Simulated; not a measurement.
**Ge: one candidate structure**

Where does Ge go from the start given, alpha-gallium type (Cmce, No. 64)?

Method: DFT PBEsol, scalar-relativistic, plane waves, PAW.

## (1) The system as given

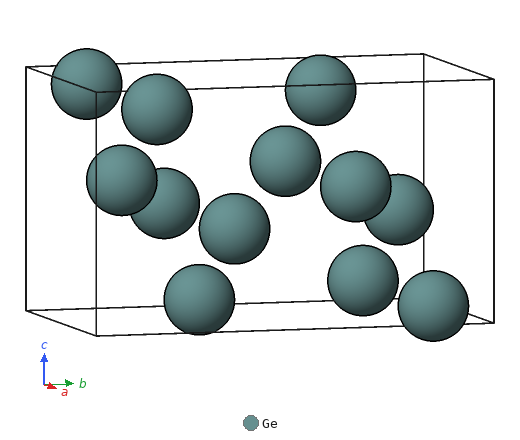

The starting structure, seen slightly off an axis (germanium teal). The cell drawn here is the conventional one.

As a file:

```cif
data_structure
_symmetry_space_group_name_H-M 'Cmce'
_symmetry_Int_Tables_number 64
_cell_length_a 4.8411
_cell_length_b 8.2048
_cell_length_c 4.8475
_cell_angle_alpha 90.000
_cell_angle_beta 90.000
_cell_angle_gamma 90.000
_cell_volume 192.54
loop_
_atom_site_label
_atom_site_type_symbol
_atom_site_symmetry_multiplicity
_atom_site_Wyckoff_symbol
_atom_site_fract_x
_atom_site_fract_y
_atom_site_fract_z
_atom_site_occupancy
Ge1 Ge 8 f 0.50000 0.34750 0.07850 1
```

## (2) Quick check of gap, pressure and forces

input.yaml

```yaml
crystal:
  lattice:
    - [2.4205483, -4.1023804828, 0.0]
    - [2.4205483, 4.1023804828, 0.0]
    - [0.0, 0.0, 4.8475360838]
  atoms:
    - { symbol: Ge, position: [0.1525, 0.8475, 0.0785] }
    - { symbol: Ge, position: [0.6525, 0.3475, 0.4215] }
    - { symbol: Ge, position: [0.8475, 0.1525, 0.9215] }
    - { symbol: Ge, position: [0.3475, 0.6525, 0.5785] }
basis:
  ecutwfc: 420
kpoints:
  mp_grid: { grid: [4, 4, 4] }
hamiltonian:
  xc: pbesol
scf:
  occupations: { method: gaussian, width: 0.1 }
  lower_state_search: "off"
output:
  forces: true
  stress: true
  eigenvalues: true
```

Output (excerpt; [...] marks lines left out):

```text
Warning: RAYON_NUM_THREADS=1 ignored (pool sized by the plan → 1); use --threads N
[...]
Pseudopotentials: kind: paw
Pseudopotential: Ge, paw, valence charge 14, recommended cutoff 420 eV (normal), Ge.paw
Functional definition: PBEsol
[...]
Crystal: 4 atoms, lattice volume = 96.272 Å³
Basis set: ecut = 420 eV, 1873 PW (Γ), exchange–correlation on 64×64×72 points (8 copies of the dense FFT grid, shifted against one another)
Bands: 34, of which v1, the nominal top of the filled ones, is band 28 counted from 1 (27 counted from 0)
Symmetry: 8 space group operations
Space group: Cmce (ITA 64), of the structure as read, at distance tolerance 4.6e-5 Å
k-points: 21 of 64
[...]
SCF converged after 6 iterations
Free energy (F): -17012.521046 eV
[...]
E sigma→0 (E₀):  -17012.517777 eV
Entropy (-TS):   -0.006537 eV (-1.634 meV/atom)
Fermi energy:    7.836411 eV
[...]
--- Forces (eV/Å), atoms counted from 1 ---
  atom   1  Ge     0.00000000    -0.69753360     0.27552342
  atom   2  Ge    -0.00000000    -0.69753360    -0.27552342
  atom   3  Ge     0.00000000     0.69753360    -0.27552342
  atom   4  Ge    -0.00000000     0.69753360     0.27552342
[...]
--- Stress (GPa, compression-positive) ---
       -5.718749       0.000000       0.000000
        0.000000      -5.604799       0.000000
        0.000000       0.000000      -7.086643
  P = ⅓ Tr σ = -6.1367 GPa (-61.367 kbar)
--- Band table (eV; the first three rows and the last of 21) ---
[...]
```

Run time: 2 s. Hardware: 1 thread of an x86-64 CPU, shared host; peak memory 0.41 GiB.

The probe gives pressure -6.1 GPa, largest force 0.75 eV/Å, gap on this mesh none (metal). With stress or forces this large, a rough relaxation on a coarse mesh goes ahead of the careful one.

## (3) Coarse relaxation

Changes to input.yaml since step 2:

```diff
@@ -23 +23,6 @@
   eigenvalues: true
+relax:
+  adjacent_minimum: "off"
+  f_tol: 0.04
+  max_steps: 70
+  cell: { stress_tol: 0.4 }
```

Output:

```text
Warning: RAYON_NUM_THREADS=1 ignored (pool sized by the plan → 1); use --threads N
Engine: dft, x86_64-unknown-linux-gnu
Pseudopotentials: kind: paw
Pseudopotential: Ge, paw, valence charge 14, recommended cutoff 420 eV (normal), Ge.paw
Functional definition: PBEsol
  exchange = pbesol_x
  correlation = pbesol_c
Crystal: 4 atoms, lattice volume = 96.272 Å³
Basis set: ecut = 420 eV, 1873 PW (Γ), exchange–correlation on 64×64×72 points (8 copies of the dense FFT grid, shifted against one another)
Bands: 34, of which v1, the nominal top of the filled ones, is band 28 counted from 1 (27 counted from 0)
Symmetry: 8 space group operations
Space group: Cmce (ITA 64), of the structure as read, at distance tolerance 4.6e-5 Å
k-points: 21 of 64
Non-local potential: Ge, projectors of the file, l = 0: 2, l = 1: 2, l = 2: 3, l = 3: 1
PAW form: soft (Blöchl's): semilocal exchange-correlation on the pseudo side does not see the compensation charge
PAW frozen core: Ge, regenerated for the run's functional, and the local potential with it (the file was generated under x = pbe(κ = 0.804, μ = 0.2195149727645171), c = pbe(β = 0.06672455060314922))
PAW one-centre angular grid: Ge, 590 points (default); XC on 64 Gauss nodes
Initial density: superposition of atomic densities (neutral atoms: chi_scale 0, normalization atom), corrected by the library's trained network
Initial wavefunctions: pseudopotential atomic-orbital guess
Functional: x = pbesol(κ = 0.804, μ = 0.12345679012345678), c = pbesol(β = 0.046)
SCF iter   1: F=—  HF=-17012.524643 eV  |F-HF|=—  |Δ(HF+E_count)|=         —  Δρ=2.09e-3  dr2=5.98e-3  ethr=1.77e-3  ⟨swp⟩=5.4  Hψ=2601  notcnv=0
preconditioner: auto → LDOS  [metal: Δε(μ)=0.069 eV  Ē_g=21.715 eV  σ=0.100 eV  W_gap=0.35  n_scr=20 (ndim 8)  ℏωp=28.3 eV  f_vac=0.020  D(μ)=1.23/eV (n_scr^D=6)  β→1.0]
SCF iter   2: F=—  HF=-17012.522634 eV  |F-HF|=—  |Δ(HF+E_count)|=   2.01e-3  Δρ=1.44e-3  dr2=3.67e-3  ethr=1.07e-5  ⟨swp⟩=2.0  Hψ=1482  notcnv=0  defer=1
SCF iter   3: F=—  HF=-17012.521106 eV  |F-HF|=—  |Δ(HF+E_count)|=   1.53e-3  Δρ=3.17e-4  dr2=7.09e-5  ethr=6.55e-6  ⟨swp⟩=2.0  Hψ=1279  notcnv=0  defer=1
SCF iter   4: F=—  HF=-17012.521056 eV  |F-HF|=—  |Δ(HF+E_count)|=   4.98e-5  Δρ=1.12e-4  dr2=9.84e-6  ethr=1.27e-7  ⟨swp⟩=2.0  Hψ=1277  notcnv=0  defer=1
SCF iter   5: F=—  HF=-17012.521046 eV  |F-HF|=—  |Δ(HF+E_count)|=   1.01e-5  Δρ=2.90e-5  dr2=4.92e-7  ethr=1.76e-8  ⟨swp⟩=2.0  Hψ=1277  notcnv=0  defer=1
SCF iter   6: F=-17012.521046 eV  HF=-17012.521046 eV  |F-HF|=1.87e-8  |Δ(HF+E_count)|=   1.02e-7  Δρ=6.46e-6  dr2=1.96e-8  ethr=1.79e-10  ⟨swp⟩=6.8  Hψ=3077  notcnv=0
SCF 1 converged in 6 iterations: F = -17012.521046 eV  dr2 = 1.96e-8
relax step   1: F+E_penalty+E_count = -17012.52104581 eV  Δ(F+E_penalty+E_count) = +0.000e0 eV  max|allowed force component| = 6.975e-1 eV/Å  Δτ_max = 0.0000 Å  P = -6.137 GPa  Ω = 96.272 Å³  (6 SCF iters, dr2 threshold 1.00e-7 eV, accepted)
Crystal: 4 atoms, lattice volume = 85.382 Å³
Basis set: ecut = 420 eV, 1665 PW (Γ), exchange–correlation on 64×64×72 points (8 copies of the dense FFT grid, shifted against one another)
Initial density: handed on by an earlier stage of this run
Initial wavefunctions: those handed on with the density
iter 1 solved again at ethr=2.20e-5 eV; its pass at ethr=3.10e-3 eV (dr2=1.23e-2 eV) is discarded
SCF iter   1: F=—  HF=-17012.873675 eV  |F-HF|=—  |Δ(HF+E_count)|=         —  Δρ=4.35e-3  dr2=1.25e-2  ethr=2.20e-5  ⟨swp⟩=1.4  Hψ=3381  notcnv=0
preconditioner: auto → Resta (q_TF=auto, 2.543 Å⁻¹)  ε∞=2.8  [insulator: Δε(μ)=0.168 eV  Ē_g=22.152 eV  σ=0.100 eV  W_gap=0.50  n_scr=20 (ndim 8)  ℏωp=30.1 eV  f_vac=0.005  D(μ)=0.89/eV (n_scr^D=2)  ε∞_Penn≈2.8]
SCF iter   2: F=—  HF=-17012.873314 eV  |F-HF|=—  |Δ(HF+E_count)|=   3.61e-4  Δρ=2.50e-3  dr2=4.56e-3  ethr=2.20e-5  ⟨swp⟩=1.0  Hψ=714  notcnv=0
SCF iter   3: F=—  HF=-17012.872940 eV  |F-HF|=—  |Δ(HF+E_count)|=   3.75e-4  Δρ=1.98e-4  dr2=3.75e-5  ethr=8.15e-6  ⟨swp⟩=2.0  Hψ=792  notcnv=0
SCF iter   4: F=—  HF=-17012.872948 eV  |F-HF|=—  |Δ(HF+E_count)|=   8.00e-6  Δρ=7.13e-5  dr2=2.76e-6  ethr=6.70e-8  ⟨swp⟩=2.0  Hψ=1305  notcnv=0
SCF iter   5: F=—  HF=-17012.872946 eV  |F-HF|=—  |Δ(HF+E_count)|=   1.29e-6  Δρ=2.34e-5  dr2=3.98e-7  ethr=7.14e-10  ⟨swp⟩=5.4  Hψ=3052  notcnv=0
SCF iter   6: F=-17012.872946 eV  HF=-17012.872946 eV  |F-HF|=2.19e-8  |Δ(HF+E_count)|=   1.17e-9  Δρ=5.82e-6  dr2=3.03e-8  ethr=7.11e-10  ⟨swp⟩=5.0  Hψ=2496  notcnv=0
SCF 2 converged in 6 iterations: F = -17012.872946 eV  dr2 = 3.03e-8
relax step   2: F+E_penalty+E_count = -17012.87294637 eV  Δ(F+E_penalty+E_count) = -3.519e-1 eV  max|allowed force component| = 2.573e-1 eV/Å  Δτ_max = 0.0949 Å  P = +0.204 GPa  Ω = 85.382 Å³  energy of the carried Pulay correction = +1.614e-3 eV  (6 SCF iters, dr2 threshold 4.00e-7 eV, accepted)
Crystal: 4 atoms, lattice volume = 85.552 Å³
Basis set: ecut = 420 eV, 1661 PW (Γ), exchange–correlation on 64×64×72 points (8 copies of the dense FFT grid, shifted against one another)
iter 1 solved again at ethr=1.83e-6 eV; its pass at ethr=3.10e-3 eV (dr2=1.03e-3 eV) is discarded
SCF iter   1: F=—  HF=-17012.896690 eV  |F-HF|=—  |Δ(HF+E_count)|=         —  Δρ=1.38e-3  dr2=1.01e-3  ethr=1.83e-6  ⟨swp⟩=2.7  Hψ=3830  notcnv=0
preconditioner: auto → Resta (q_TF=auto, 2.542 Å⁻¹)  ε∞=2.8  [insulator: Δε(μ)=0.188 eV  Ē_g=22.151 eV  σ=0.100 eV  W_gap=0.64  n_scr=20 (ndim 8)  ℏωp=30.0 eV  f_vac=0.008  D(μ)=1.21/eV (n_scr^D=6)  ε∞_Penn≈2.8]
SCF iter   2: F=—  HF=-17012.896592 eV  |F-HF|=—  |Δ(HF+E_count)|=   9.79e-5  Δρ=7.66e-4  dr2=2.99e-4  ethr=1.80e-6  ⟨swp⟩=1.0  Hψ=715  notcnv=0
SCF iter   3: F=—  HF=-17012.896559 eV  |F-HF|=—  |Δ(HF+E_count)|=   3.31e-5  Δρ=6.00e-5  dr2=2.30e-6  ethr=5.34e-7  ⟨swp⟩=2.0  Hψ=835  notcnv=0
SCF iter   4: F=—  HF=-17012.896559 eV  |F-HF|=—  |Δ(HF+E_count)|=   2.85e-7  Δρ=2.26e-5  dr2=2.63e-7  ethr=7.14e-10  ⟨swp⟩=5.8  Hψ=3095  notcnv=0
SCF iter   5: F=-17012.896559 eV  HF=-17012.896559 eV  |F-HF|=9.61e-9  |Δ(HF+E_count)|=   3.31e-7  Δρ=6.94e-6  dr2=2.70e-8  ethr=4.70e-10  ⟨swp⟩=4.6  Hψ=2306  notcnv=0
SCF 3 converged in 5 iterations: F = -17012.896559 eV  dr2 = 2.70e-8
relax step   3: F+E_penalty+E_count = -17012.89655869 eV  Δ(F+E_penalty+E_count) = -2.361e-2 eV  max|allowed force component| = 4.983e-2 eV/Å  Δτ_max = 0.0301 Å  P = -0.265 GPa  Ω = 85.552 Å³  energy of the carried Pulay correction = +1.587e-3 eV  (5 SCF iters, dr2 threshold 4.00e-7 eV, accepted)
Crystal: 4 atoms, lattice volume = 84.984 Å³
iter 1 solved again at ethr=1.83e-6 eV; its pass at ethr=3.10e-3 eV (dr2=1.03e-3 eV) is discarded
SCF iter   1: F=—  HF=-17012.900950 eV  |F-HF|=—  |Δ(HF+E_count)|=         —  Δρ=1.41e-3  dr2=1.01e-3  ethr=1.83e-6  ⟨swp⟩=1.5  Hψ=3339  notcnv=0
preconditioner: auto → Resta (q_TF=auto, 2.545 Å⁻¹)  ε∞=2.8  [insulator: Δε(μ)=0.149 eV  Ē_g=22.171 eV  σ=0.100 eV  W_gap=0.69  n_scr=20 (ndim 8)  ℏωp=30.1 eV  f_vac=0.005  D(μ)=1.56/eV (n_scr^D=8)  ε∞_Penn≈2.8]
SCF iter   2: F=—  HF=-17012.900812 eV  |F-HF|=—  |Δ(HF+E_count)|=   1.38e-4  Δρ=7.79e-4  dr2=2.98e-4  ethr=1.80e-6  ⟨swp⟩=1.0  Hψ=714  notcnv=0
SCF iter   3: F=—  HF=-17012.900768 eV  |F-HF|=—  |Δ(HF+E_count)|=   4.40e-5  Δρ=5.23e-5  dr2=1.64e-6  ethr=5.31e-7  ⟨swp⟩=1.6  Hψ=735  notcnv=0
SCF iter   4: F=—  HF=-17012.900767 eV  |F-HF|=—  |Δ(HF+E_count)|=   6.84e-7  Δρ=2.13e-5  dr2=2.31e-7  ethr=2.77e-10  ⟨swp⟩=5.9  Hψ=3120  notcnv=0
SCF iter   5: F=-17012.900767 eV  HF=-17012.900767 eV  |F-HF|=1.35e-8  |Δ(HF+E_count)|=   2.63e-7  Δρ=7.73e-6  dr2=2.69e-8  ethr=2.77e-10  ⟨swp⟩=4.2  Hψ=2622  notcnv=0
SCF 4 converged in 5 iterations: F = -17012.900767 eV  dr2 = 2.69e-8
relax step   4: F+E_penalty+E_count = -17012.90076673 eV  Δ(F+E_penalty+E_count) = -4.208e-3 eV  max|allowed force component| = 1.506e-2 eV/Å  Δτ_max = 0.0308 Å  P = +0.025 GPa  Ω = 84.984 Å³  energy of the carried Pulay correction = +1.676e-3 eV  (5 SCF iters, dr2 threshold 1.55e-7 eV, accepted)
Basis set: ecut = 420 eV, 1661 PW (Γ), exchange–correlation on 60×60×64 points (8 copies of the dense FFT grid, shifted against one another)
Initial wavefunctions: pseudopotential atomic-orbital guess (no wavefunctions were taken with the density)
iter 1 solved again at ethr=4.36e-8 eV; its pass at ethr=3.10e-3 eV (dr2=2.44e-5 eV) is discarded
SCF iter   1: F=—  HF=-17012.898774 eV  |F-HF|=—  |Δ(HF+E_count)|=         —  Δρ=7.45e-5  dr2=1.09e-6  ethr=4.36e-8  ⟨swp⟩=2.7  Hψ=4115  notcnv=0
preconditioner: auto → Resta (q_TF=auto, 2.545 Å⁻¹)  ε∞=2.8  [insulator: Δε(μ)=0.148 eV  Ē_g=22.172 eV  σ=0.100 eV  W_gap=0.69  n_scr=20 (ndim 8)  ℏωp=30.1 eV  f_vac=0.005  D(μ)=1.57/eV (n_scr^D=8)  ε∞_Penn≈2.8]
SCF iter   2: F=—  HF=-17012.898789 eV  |F-HF|=—  |Δ(HF+E_count)|=   1.56e-5  Δρ=7.29e-5  dr2=1.95e-6  ethr=1.94e-9  ⟨swp⟩=2.0  Hψ=1307  notcnv=0
SCF iter   3: F=—  HF=-17012.898790 eV  |F-HF|=—  |Δ(HF+E_count)|=   4.26e-7  Δρ=2.33e-5  dr2=1.94e-7  ethr=1.94e-9  ⟨swp⟩=3.0  Hψ=1333  notcnv=0
SCF iter   4: F=—  HF=-17012.898790 eV  |F-HF|=—  |Δ(HF+E_count)|=   8.69e-8  Δρ=2.10e-6  dr2=1.93e-9  ethr=4.57e-12  ⟨swp⟩=3.3  Hψ=2949  notcnv=0
SCF iter   5: F=-17012.898790 eV  HF=-17012.898790 eV  |F-HF|=1.09e-11  |Δ(HF+E_count)|=   4.33e-9  Δρ=2.36e-7  dr2=3.29e-11  ethr=3.44e-12  ⟨swp⟩=4.0  Hψ=2151  notcnv=0
SCF 5 converged in 5 iterations: F = -17012.898790 eV  dr2 = 3.29e-11
relax step   5: F+E_penalty+E_count = -17012.89878975 eV  Δ(F+E_penalty+E_count) = +1.977e-3 eV  max|allowed force component| = 1.509e-2 eV/Å  Δτ_max = 0.0000 Å  P = +0.032 GPa  Ω = 84.984 Å³  stress off target by 2.18e-1 GPa  SCF on the basis re-selected at this cell (its energy is not comparable with the rows above)  (5 SCF iters)
basis re-selected at this cell: Δ(F+E_penalty+E_count) = +1.977e-3 eV, ΔP = +0.007 GPa vs the last step (what re-selecting the basis moved, of the pressure what is left beyond the Pulay correction that the steps carried, after the strain that the cell walked since its last selection, with what the two solves' SCF thresholds leave and, on support functions, any second-order correction that the steps lacked; it is no measure of the basis error at this ecutwfc). The dense FFT grid was sized anew with the basis: this SCF ran on 30×30×32 points, the steps before it on 32×32×36, so part of this shift can come from that change (see relax.cell in the input reference). This SCF's stress stands 2.18e-1 GPa from its target on what of the cell is left free (relax.cell.stress_tol is 4.00e-1 GPa) and its largest allowed force component is 1.51e-2 eV/Å (relax.f_tol is 4.00e-2 eV/Å): within both
SCF converged after 5 iterations
Free energy (F): -17012.898790 eV
Harris-Foulkes:  -17012.898790 eV  (|F-HF|=1.09e-11)
Internal energy: -17012.890921 eV  (E = F + TS)
E sigma→0 (E₀):  -17012.894856 eV
Entropy (-TS):   -0.007868 eV (-1.967 meV/atom)
Fermi energy:    9.168852 eV
--- Per-component energies (eV) ---
  E_band       = -554.761316
  E_kinetic    = 442.337109
  E_local      = -9320.099325  (includes V_loc(G=0)·N_el)
  E_nonlocal   = 1669.119534
  E_hartree    = 4071.219302
  E_xc         = -299.981954
  E_vxc        = -258.574210  (∫ρ·V_xc dr)
  E_paw        = -7903.898597  (= ΣΔE_a)
  E_vpaw       = -1229.984089  (= ΣTr[D̂ρ^β])
  E_aug_tail   = 0.001227  (compensation charges beyond the density's cutoff)
  E_ewald      = -5675.259963
  E_core_change = 3.671745  (= ΣΔE_core)
  E_smearing   = -0.007868  (= −TS)
  E_closure    = 0.000000  (closes the sum)
  Σ components = -17012.898790   (vs F -17012.898790, Δ=0.00e0)
--- Forces (eV/Å), atoms counted from 1 ---
  atom   1  Ge     0.00000000     0.01508990     0.01147274
  atom   2  Ge     0.00000000     0.01508990    -0.01147274
  atom   3  Ge     0.00000000    -0.01508990    -0.01147274
  atom   4  Ge     0.00000000    -0.01508990     0.01147274
  max |Σ_I F_I| component: 8.33e-17 eV/Å
--- Stress (GPa, compression-positive) ---
        0.133939       0.000000       0.000000
        0.000000       0.179130       0.000000
        0.000000       0.000000      -0.218026
  P = ⅓ Tr σ = 0.0317 GPa (0.317 kbar)
--- Band table (eV; the first three rows and the last of 21) ---
  k-point 0: bands = ["-15.4965", "-15.4961", "-15.4938", "-15.4821", "-15.4625", "-15.4588", "-15.4196", "-15.4136", "-15.4052", "-15.4039", "-15.3958", "-15.3956", "-15.3844", "-15.3747", "-15.3690", "-15.3570", "-15.3416", "-15.3356", "-15.3187", "-15.2801", "-3.5735", "2.0451", "2.8749", "3.6529", "5.5188", "7.0942", "7.9099", "8.0139", "8.3721", "10.8145", "12.0472", "12.1348", "13.6243", "13.8354"]
  k-point 1: bands = ["-15.5046", "-15.4993", "-15.4825", "-15.4792", "-15.4622", "-15.4555", "-15.4403", "-15.4379", "-15.4204", "-15.4076", "-15.3986", "-15.3837", "-15.3809", "-15.3703", "-15.3456", "-15.3411", "-15.3366", "-15.3290", "-15.3223", "-15.2853", "-3.1696", "-0.0462", "4.0049", "4.7735", "5.9039", "7.2385", "7.4431", "8.0948", "8.2082", "10.7819", "11.0951", "11.1198", "12.8260", "12.9527"]
  k-point 2: bands = ["-15.5045", "-15.5045", "-15.4745", "-15.4745", "-15.4568", "-15.4568", "-15.4535", "-15.4535", "-15.4301", "-15.4301", "-15.3833", "-15.3833", "-15.3734", "-15.3734", "-15.3333", "-15.3333", "-15.3260", "-15.3260", "-15.3052", "-15.3052", "-1.9713", "-1.9713", "4.9056", "4.9056", "6.9590", "6.9590", "7.2855", "7.2855", "9.0792", "9.0792", "11.5127", "11.5127", "11.8976", "11.8976"]
  k-point 20: bands = ["-15.5135", "-15.5135", "-15.4668", "-15.4668", "-15.4554", "-15.4554", "-15.4537", "-15.4537", "-15.4166", "-15.4166", "-15.3689", "-15.3689", "-15.3665", "-15.3665", "-15.3537", "-15.3537", "-15.3380", "-15.3380", "-15.3057", "-15.3057", "-0.6600", "-0.6600", "1.7375", "1.7375", "5.7725", "5.7725", "5.9585", "5.9585", "12.4867", "12.4867", "13.6467", "13.6467", "15.5576", "15.5576"]
--- Relaxed structure (4 steps of the walk, 4 accepted, 1 SCFs on fresh bases) ---
  F+E_penalty+E_count = -17012.89878975 eV   max|allowed force component| = 1.509e-2 eV/Å   (the final SCF, on the basis selected at the relaxed cell)
  cell:  # Å, volume = 84.9838 Å³
    - [2.3756675486062577, -3.806498902577464, 0.0]
    - [2.3756675486062577, 3.806498902577464, 0.0]
    - [0.0, 0.0, 4.698883684755103]
  atoms:
    - { symbol: Ge, position: [0.1601872156844179, 0.839812784315582, 0.09946728836332529] }
    - { symbol: Ge, position: [0.6601872156844178, 0.33981278431558215, 0.40053271163667464] }
    - { symbol: Ge, position: [0.839812784315582, 0.1601872156844179, 0.9005327116366748] }
    - { symbol: Ge, position: [0.33981278431558215, 0.6601872156844178, 0.5994672883633253] }
```

It took 11 s on 1 thread of an x86-64 CPU, shared host; peak memory 0.44 GiB.

Relaxation path:

| step | E - E(step 1) (eV/cell) | largest force component (eV/Å) | pressure (GPa) | volume (Å³) |
| --- | --- | --- | --- | --- |
| 1 | 0.0000 | 0.6975 | -6.14 | 96.27 |
| 2 | -0.3519 | 0.2573 | 0.20 | 85.38 |
| 3 | -0.3755 | 0.0498 | -0.27 | 85.55 |
| 4 | -0.3797 | 0.0151 | 0.02 | 84.98 |
| 5 | -0.3777 | 0.0151 | 0.03 | 84.98 |

Step 1 is the start. Step 5 repeats the geometry before it on a plane-wave basis chosen anew for that cell, so its energy need not be comparable with the rows above.

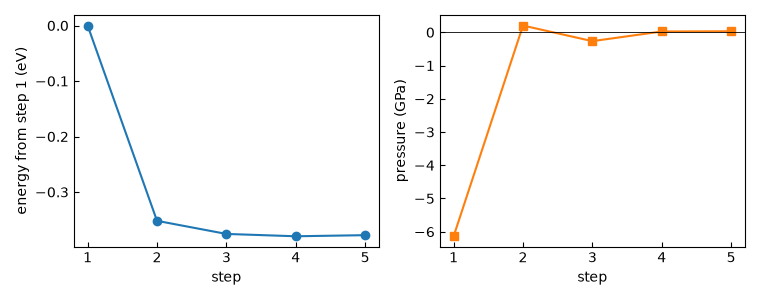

Energy and pressure along the relaxation.

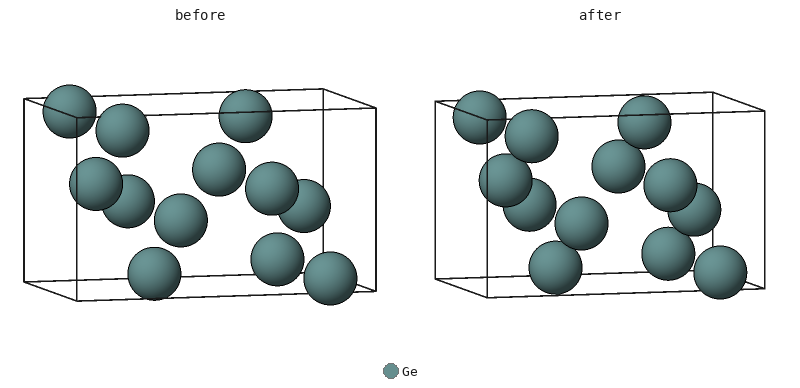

The structure before (left) and after (right) the relaxation, drawn at the same scale.

Lengths and angles in the start's conventional setting:

|  | before | after | change |
| --- | --- | --- | --- |
| a (Å) | 4.841 | 4.751 | -1.9 % |
| b (Å) | 8.205 | 7.613 | -7.2 % |
| c (Å) | 4.848 | 4.699 | -3.1 % |
| volume (Å³/atom) | 24.07 | 21.25 | -11.7 % |
| shortest distance (Å) | 2.616 | 2.612 | -0.1 % |
| space group (0.01 Å) | Cmce | Cmce | same |

Forces and stress were held to the start's 8 operations: a distortion of lower symmetry was not tested.

(Continued in part 2 of 3.)
